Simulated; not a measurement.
# Ir/BeO/Ir: current against voltage

What current flows through Ir/BeO/Ir, and is the curve linear and symmetric? Both electrodes are Ir fcc(111); the barrier is BeO wurtzite(0001) (whole bilayers). In the first transport cell, after relaxation, the nearest pair of electrode and barrier is Ir–O at 2.16 Å, along the normal, at the lower face and Ir–Be at 2.50 Å, along the normal, at the upper one. All share a net of side 2.737 Å, which strains the lower electrode by +0.0 % and the barrier by +1.0 %, against typed lattice constants near PBE's. The first steps treat the bulk electrodes alone.

Main program and level: unnamed code; PBE DFT, plane waves, PAW files, in the first sound run; inputs show where later runs differ.

### 1. Set-up

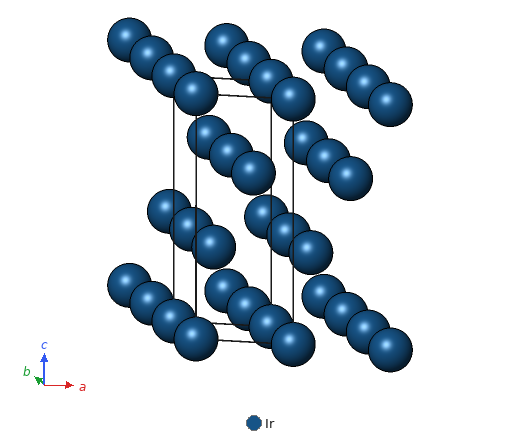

Start, viewed slightly off an axis; iridium blue. 2×3×1 cells are drawn. Some periodic images of atoms are drawn too.

### 2. Layer spacing of the electrode

The electrode is held to the junction's net and relaxed along the normal; its spacing is used for the ideal lead layers.

input.yaml

```yaml
crystal:
  lattice:
    - [2.737, 0.0, 0.0]
    - [-1.3685, 2.3703115302, 0.0]
    - [0.0, 0.0, 6.7021848648]
  atoms:
    - { symbol: Ir, position: [0.0, 0.0, 0.0] }
    - { symbol: Ir, position: [0.3333333333, 0.6666666667, 0.3333333333] }
    - { symbol: Ir, position: [0.6666666667, 0.3333333333, 0.6666666667] }
kpoints:
  mp_grid: { grid: [18, 18, 5] }
scf:
  occupations: { method: fermi_dirac, width: 0.1 }
  max_iter: 150
hamiltonian:
  xc: pbe
relax:
  f_tol: 0.01
  max_steps: 40
  cell: { fix: [a, b, angles] }
```

The run is started by

```sh
dft run input.yaml --threads 4 --pin off --max-ram 16384MiB --backend cpu --events-out ev --progress --plain --runs-dir out
```

Numbers of over 12 decimals in the logs are rounded to 6 here.

The log of the run:

```text
Engine: dft, aarch64-unknown-linux-gnu
Pseudopotentials: kind: paw
Pseudopotential: Ir, paw, valence charge 17, recommended cutoff 420 eV (normal), Ir.paw
Functional definition: PBE
  parameter kappa = 0.804
  parameter beta = 0.066725
  exchange = pbe_x(kappa = kappa, mu = beta*pi^2/3)
  correlation = pbe_c(beta = beta)
Crystal: 3 atoms, lattice volume = 43.481 Å³
Basis set: ecut = 420 eV, 857 PW (Γ), exchange–correlation on 40×40×90 points (8 copies of the dense FFT grid, shifted against one another)
Bands: 31, of which v1, the nominal top of the filled ones, is band 26 counted from 1 (25 counted from 0)
Symmetry: 36 space group operations
Space group: R-3m (ITA 166), of the structure as read, at distance tolerance 3.5e-5 Å
k-points: 165 of 1620
Non-local potential: Ir, projectors of the file, l = 0: 3, l = 1: 2, l = 2: 2, l = 3: 1
PAW form: soft (Blöchl's): semilocal exchange-correlation on the pseudo side does not see the compensation charge
PAW one-centre angular grid: Ir, 590 points (default); XC on 64 Gauss nodes
Initial density: superposition of atomic densities (neutral atoms: chi_scale 0, normalization atom), corrected by the library's trained network
Initial wavefunctions: pseudopotential atomic-orbital guess
Functional: x = pbe(κ = 0.804, μ = 0.219515), c = pbe(β = 0.066725)
SCF iter   1: F=—  HF=-35805.971465 eV  |F-HF|=—  |Δ(HF+E_count)|=         —  Δρ=3.92e-3  dr2=9.06e-4  ethr=1.77e-3  ⟨swp⟩=5.0  Hψ=17085  notcnv=0
preconditioner: auto → Kerker (q_TF=auto, 2.802 Å⁻¹)  [metal: Δε(μ)=0.004 eV  Ē_g=7.258 eV  σ=0.100 eV  W_gap=0.01  n_scr=10 (ndim 8)  ℏωp=29.3 eV  f_vac=0.000  D(μ)=2.81/eV (n_scr^D=36)]
SCF iter   2: F=—  HF=-35805.975490 eV  |F-HF|=—  |Δ(HF+E_count)|=   4.03e-3  Δρ=2.23e-3  dr2=3.10e-4  ethr=1.78e-6  ⟨swp⟩=2.9  Hψ=11251  notcnv=0
SCF iter   3: F=—  HF=-35805.976574 eV  |F-HF|=—  |Δ(HF+E_count)|=   1.08e-3  Δρ=1.48e-4  dr2=3.32e-6  ethr=6.09e-7  ⟨swp⟩=2.0  Hψ=7373  notcnv=0
SCF iter   4: F=—  HF=-35805.976538 eV  |F-HF|=—  |Δ(HF+E_count)|=   3.54e-5  Δρ=6.64e-5  dr2=6.85e-7  ethr=6.51e-9  ⟨swp⟩=2.4  Hψ=7209  notcnv=0
iter 5 did not close the SCF: its close was put off for the readings that it lacked (scf_convergence_deferred on its scf_iter line)
SCF iter   5: F=-35805.976539 eV  HF=-35805.976539 eV  |F-HF|=4.72e-9  |Δ(HF+E_count)|=   5.09e-7  Δρ=7.48e-6  dr2=1.27e-8  ethr=1.34e-9  ⟨swp⟩=2.0  Hψ=6959  notcnv=0
SCF iter   6: F=-35805.976539 eV  HF=-35805.976539 eV  |F-HF|=2.04e-10  |Δ(HF+E_count)|=   5.92e-9  Δρ=1.61e-6  dr2=8.06e-10  ethr=2.49e-11  ⟨swp⟩=1.8  Hψ=16202  notcnv=0
SCF 1 converged in 6 iterations: F = -35805.976539 eV  dr2 = 8.06e-10
  greatest PAW one-centre occupation: 1.000 electrons in one spin orbital (limit 2), on the Ir atom at site 2 (counted from 0), in its partial waves of l = 0
relax step   1: F+E_penalty+E_count = -35805.97653882 eV  Δ(F+E_penalty+E_count) = +0.000e0 eV  max|allowed force component| = 3.682e-27 eV/Å  Δτ_max = 0.0000 Å  P = +0.339 GPa  Ω = 43.481 Å³  fix = [a, b, alpha, beta, gamma]  reactions: a +0.191, b +0.191 GPa  (6 SCF iters, dr2 threshold 1.00e-7 eV, accepted)
Crystal: 3 atoms, lattice volume = 43.590 Å³
Initial density: handed on by an earlier stage of this run
Initial wavefunctions: those handed on with the density
iter 1 solved again at ethr=2.34e-8 eV; its pass at ethr=3.10e-3 eV (dr2=1.19e-5 eV) is discarded
SCF iter   1: F=—  HF=-35805.976362 eV  |F-HF|=—  |Δ(HF+E_count)|=         —  Δρ=2.41e-4  dr2=1.17e-5  ethr=2.34e-8  ⟨swp⟩=3.0  Hψ=24650  notcnv=0
preconditioner: auto → Kerker (q_TF=auto, 2.801 Å⁻¹)  [metal: Δε(μ)=0.007 eV  Ē_g=7.233 eV  σ=0.100 eV  W_gap=0.02  n_scr=10 (ndim 8)  ℏωp=29.2 eV  f_vac=0.000  D(μ)=2.82/eV (n_scr^D=36)]
SCF iter   2: F=—  HF=-35805.976334 eV  |F-HF|=—  |Δ(HF+E_count)|=   2.81e-5  Δρ=1.40e-4  dr2=4.34e-6  ethr=2.30e-8  ⟨swp⟩=1.0  Hψ=5115  notcnv=0
iter 3 did not close the SCF: its close was put off for the readings that it lacked (scf_convergence_deferred on its scf_iter line)
SCF iter   3: F=-35805.976333 eV  HF=-35805.976333 eV  |F-HF|=1.72e-8  |Δ(HF+E_count)|=   7.74e-7  Δρ=1.63e-5  dr2=7.51e-8  ethr=8.51e-9  ⟨swp⟩=2.4  Hψ=7496  notcnv=0
iter 4 did not close the SCF: its close was put off for the readings that it lacked (scf_convergence_deferred on its scf_iter line)
SCF iter   4: F=-35805.976333 eV  HF=-35805.976333 eV  |F-HF|=1.16e-10  |Δ(HF+E_count)|=   8.61e-9  Δρ=2.26e-6  dr2=9.48e-10  ethr=1.47e-10  ⟨swp⟩=2.2  Hψ=8008  notcnv=0
iter 5 did not close the SCF: its close was put off for the readings that it lacked (scf_convergence_deferred on its scf_iter line)
SCF iter   5: F=-35805.976333 eV  HF=-35805.976333 eV  |F-HF|=2.18e-11  |Δ(HF+E_count)|=  2.04e-10  Δρ=3.23e-7  dr2=2.28e-11  ethr=1.86e-12  ⟨swp⟩=2.4  Hψ=9144  notcnv=0
SCF iter   6: F=-35805.976333 eV  HF=-35805.976333 eV  |F-HF|=0.00e0  |Δ(HF+E_count)|=  7.28e-12  Δρ=5.93e-8  dr2=7.34e-13  ethr=1.00e-12  ⟨swp⟩=1.0  Hψ=10890  notcnv=0
SCF 2 converged in 6 iterations: F = -35805.976333 eV  dr2 = 7.34e-13
relax step   2: F+E_penalty+E_count = -35805.97633316 eV  Δ(F+E_penalty+E_count) = +2.057e-4 eV  max|allowed force component| = 9.843e-29 eV/Å  Δτ_max = 0.0000 Å  P = -0.523 GPa  Ω = 43.590 Å³  energy of the carried Pulay correction = -5.533e-5 eV  fix = [a, b, alpha, beta, gamma]  (6 SCF iters, dr2 threshold 3.00e-7 eV, rejected (line search))
Crystal: 3 atoms, lattice volume = 43.521 Å³
iter 1 solved again at ethr=9.67e-9 eV; its pass at ethr=3.10e-3 eV (dr2=4.93e-6 eV) is discarded
SCF iter   1: F=—  HF=-35805.976627 eV  |F-HF|=—  |Δ(HF+E_count)|=         —  Δρ=1.51e-4  dr2=4.59e-6  ethr=9.67e-9  ⟨swp⟩=3.0  Hψ=24629  notcnv=0
preconditioner: auto → Kerker (q_TF=auto, 2.801 Å⁻¹)  [metal: Δε(μ)=0.007 eV  Ē_g=7.249 eV  σ=0.100 eV  W_gap=0.02  n_scr=10 (ndim 8)  ℏωp=29.2 eV  f_vac=0.000  D(μ)=2.82/eV (n_scr^D=36)]
SCF iter   2: F=—  HF=-35805.976598 eV  |F-HF|=—  |Δ(HF+E_count)|=   2.87e-5  Δρ=8.78e-5  dr2=1.71e-6  ethr=9.01e-9  ⟨swp⟩=1.1  Hψ=5141  notcnv=0
SCF iter   3: F=—  HF=-35805.976598 eV  |F-HF|=—  |Δ(HF+E_count)|=   3.07e-7  Δρ=1.01e-5  dr2=2.87e-8  ethr=3.35e-9  ⟨swp⟩=2.4  Hψ=7506  notcnv=0
SCF iter   4: F=—  HF=-35805.976598 eV  |F-HF|=—  |Δ(HF+E_count)|=   3.00e-9  Δρ=1.46e-6  dr2=4.14e-10  ethr=5.62e-11  ⟨swp⟩=2.2  Hψ=8055  notcnv=0
iter 5 did not close the SCF: its close was put off for the readings that it lacked (scf_convergence_deferred on its scf_iter line)
SCF iter   5: F=-35805.976598 eV  HF=-35805.976598 eV  |F-HF|=7.28e-12  |Δ(HF+E_count)|=  4.37e-11  Δρ=1.93e-7  dr2=8.43e-12  ethr=1.00e-12  ⟨swp⟩=2.3  Hψ=8828  notcnv=0
SCF iter   6: F=-35805.976598 eV  HF=-35805.976598 eV  |F-HF|=1.46e-11  |Δ(HF+E_count)|=    0.00e0  Δρ=3.75e-8  dr2=2.98e-13  ethr=1.00e-12  ⟨swp⟩=4.0  Hψ=20703  notcnv=0
SCF 3 converged in 6 iterations: F = -35805.976598 eV  dr2 = 2.98e-13
relax step   3: F+E_penalty+E_count = -35805.97659807 eV  Δ(F+E_penalty+E_count) = -5.924e-5 eV  max|allowed force component| = 5.049e-29 eV/Å  Δτ_max = 0.0000 Å  P = +0.016 GPa  Ω = 43.521 Å³  energy of the carried Pulay correction = -2.062e-5 eV  fix = [a, b, alpha, beta, gamma]  reactions: a +0.026, b +0.026 GPa  (6 SCF iters, accepted)
Initial wavefunctions: pseudopotential atomic-orbital guess (no wavefunctions were taken with the density)
iter 1 solved again at ethr=1.02e-8 eV; its pass at ethr=3.10e-3 eV (dr2=5.22e-6 eV) is discarded
SCF iter   1: F=—  HF=-35805.976645 eV  |F-HF|=—  |Δ(HF+E_count)|=         —  Δρ=4.33e-6  dr2=1.39e-9  ethr=1.02e-8  ⟨swp⟩=4.2  Hψ=33615  notcnv=0
SCF iter   2: F=—  HF=-35805.976620 eV  |F-HF|=—  |Δ(HF+E_count)|=   2.54e-5  Δρ=1.99e-6  dr2=2.47e-10  ethr=2.73e-12  ⟨swp⟩=2.4  Hψ=10213  notcnv=0
iter 3 did not close the SCF: its close was put off for the readings that it lacked (scf_convergence_deferred on its scf_iter line)
SCF iter   3: F=-35805.976620 eV  HF=-35805.976620 eV  |F-HF|=2.18e-11  |Δ(HF+E_count)|=  1.02e-10  Δρ=3.90e-7  dr2=9.97e-12  ethr=1.00e-12  ⟨swp⟩=1.4  Hψ=6476  notcnv=0
iter 4 did not close the SCF: its close was put off for the readings that it lacked (scf_convergence_deferred on its scf_iter line)
SCF iter   4: F=-35805.976620 eV  HF=-35805.976620 eV  |F-HF|=2.18e-11  |Δ(HF+E_count)|=  7.28e-12  Δρ=3.44e-8  dr2=2.14e-13  ethr=1.00e-12  ⟨swp⟩=1.0  Hψ=5115  notcnv=0
iter 5 did not close the SCF: its close was put off for the readings that it lacked (scf_convergence_deferred on its scf_iter line)
SCF iter   5: F=-35805.976620 eV  HF=-35805.976620 eV  |F-HF|=2.91e-11  |Δ(HF+E_count)|=  1.46e-11  Δρ=6.66e-9  dr2=6.30e-15  ethr=1.00e-12  ⟨swp⟩=1.0  Hψ=5115  notcnv=0
iter 6 did not close the SCF: its close was put off for the readings that it lacked (scf_convergence_deferred on its scf_iter line)
SCF iter   6: F=-35805.976620 eV  HF=-35805.976620 eV  |F-HF|=7.28e-12  |Δ(HF+E_count)|=  2.18e-11  Δρ=1.64e-9  dr2=3.90e-16  ethr=1.00e-12  ⟨swp⟩=1.0  Hψ=5115  notcnv=0
SCF iter   7: F=-35805.976620 eV  HF=-35805.976620 eV  |F-HF|=7.28e-12  |Δ(HF+E_count)|=  7.28e-12  Δρ=4.72e-10  dr2=2.61e-17  ethr=1.00e-12  ⟨swp⟩=1.5  Hψ=11142  notcnv=0
SCF 4 converged in 7 iterations: F = -35805.976620 eV  dr2 = 2.61e-17
relax step   4: F+E_penalty+E_count = -35805.97661981 eV  Δ(F+E_penalty+E_count) = -2.174e-5 eV  max|allowed force component| = 8.257e-29 eV/Å  Δτ_max = 0.0000 Å  P = +0.015 GPa  Ω = 43.521 Å³  fix = [a, b, alpha, beta, gamma]  reactions: a +0.025, b +0.025 GPa  stress off target by 6.22e-3 GPa on what of the cell is left free  SCF on the basis re-selected at this cell (its energy is not comparable with the rows above)  (7 SCF iters)
basis re-selected at this cell: Δ(F+E_penalty+E_count) = -2.174e-5 eV, ΔP = -0.001 GPa vs the last step (what re-selecting the basis moved, of the pressure what is left beyond the Pulay correction that the steps carried, after the strain that the cell walked since its last selection, with what the two solves' SCF thresholds leave and, on support functions, any second-order correction that the steps lacked; it is no m [...]
SCF converged after 7 iterations
Free energy (F): -35805.976620 eV
Harris-Foulkes:  -35805.976620 eV  (|F-HF|=7.28e-12)
Internal energy: -35805.882990 eV  (E = F + TS)
E sigma→0 (E₀):  -35805.929805 eV
Entropy (-TS):   -0.093630 eV (-31.210 meV/atom)
Fermi energy:    25.012096 eV
--- Per-component energies (eV) ---
  E_band       = -282.386633
  E_kinetic    = 1867.243100
  E_local      = -3277.454399  (includes V_loc(G=0)·N_el)
  E_nonlocal   = 217.589767
  E_hartree    = 1252.622435
  E_xc         = -803.480215
  E_vxc        = -899.725976  (∫ρ·V_xc dr)
  E_paw        = -27669.976600  (= ΣΔE_a)
  E_vpaw       = -695.284154  (= ΣTr[D̂ρ^β])
  E_aug_tail   = 0.000161  (compensation charges beyond the density's cutoff)
  E_ewald      = -7392.427237
  E_smearing   = -0.093630  (= −TS)
  E_closure    = 0.000000  (closes the sum)
  Σ components = -35805.976620   (vs F -35805.976620, Δ=0.00e0)
--- Forces (eV/Å), atoms counted from 1 ---
  atom   1  Ir     0.00000000     0.00000000     0.00000000
  atom   2  Ir     0.00000000     0.00000000     0.00000000
  atom   3  Ir    -0.00000000     0.00000000     0.00000000
  max |Σ_I F_I| component: 1.56e-28 eV/Å
--- Stress (GPa, compression-positive) ---
        0.025323       0.000000       0.000000
        0.000000       0.025323      -0.000000
        0.000000      -0.000000      -0.006223
  P = ⅓ Tr σ = 0.0148 GPa (0.148 kbar)
--- Relaxed structure (3 steps of the walk, 2 accepted, 1 SCFs on fresh bases) ---
  F+E_penalty+E_count = -35805.97661981 eV   max|allowed force component| = 8.257e-29 eV/Å   (the final SCF, on the basis selected at the relaxed cell)
  cell:  # Å, volume = 43.5213 Å³
    - [2.737000, 0, 0]
    - [-1.368500, 2.370312, 0]
    - [0, 0, 6.708437]
  atoms:
    - { symbol: Ir, position: [0, 0, 0] }
    - { symbol: Ir, position: [0.333333, 0.666667, 0.333333] }
    - { symbol: Ir, position: [0.666667, 0.333333, 0.666667] }
```

Run time: 11 s. Hardware: 4 threads of Arm Neoverse V1, shared host; peak memory 0.45 GiB.

Little changed from the start: no atom moved by 0.005 Å and no cell edge by 0.1 %.

This step gave:

```
free energy  : -35805.9766 eV
Fermi energy : 25.01 eV
pressure     : 0.01481 GPa
```

(Part 1 of 5 ends here.)

[Logs are printed without paths, hosts, clocks, repeated set-up lines and the standing remarks that a program may print on its own settings, such as how far it seeks lower states.]

[Hosts, paths, dates, database ids (printed as entryN), source tags and the programs' standing remarks are cut or masked in the printed files.]
